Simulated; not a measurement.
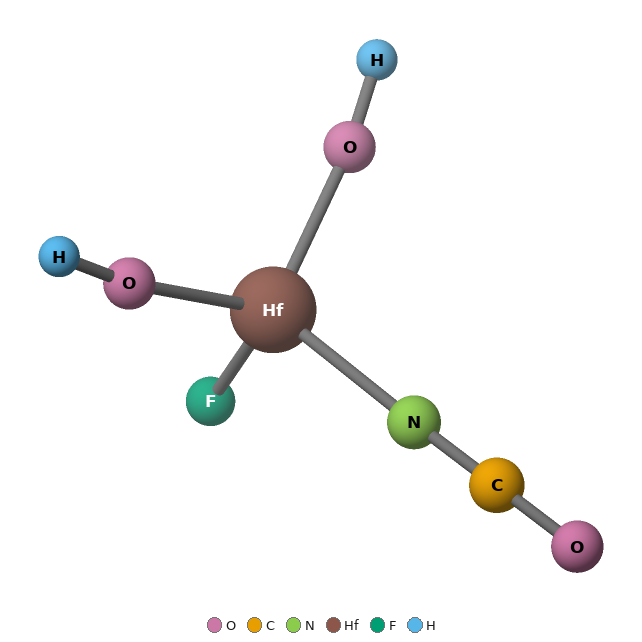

Simulated data, not a measurement (program: the program).

Rendered structure (ball-and-stick style).

The species is neutral and a spin singlet.

Count the atoms of each element.

CH2FHfNO3, 9 atoms: 1 carbon, 2 hydrogen, 1 fluorine, 1 hafnium, 1 nitrogen and 3 oxygen.

Give a SMILES string for it.

O=C=[N][Hf]([OH])([OH])[F]

How many sets of symmetry-equivalent atoms are there?

7: 1 O, 1 C, 1 N, 1 Hf, 2 O, 1 F, 2 H.

Count the bonded pairs by element.

2 Hf–O, 2 O–H, 1 C–O, 1 C–N, 1 Hf–N, 1 F–Hf.

Time and hardware: the PBE0-D4/def2-TZVP relaxation behind this (9 atoms in its input) needed 48 s on one NVIDIA H100 GPU, with 2 threads of AMD EPYC 7R13. The host and GPU were shared with other jobs. The program was a development build.
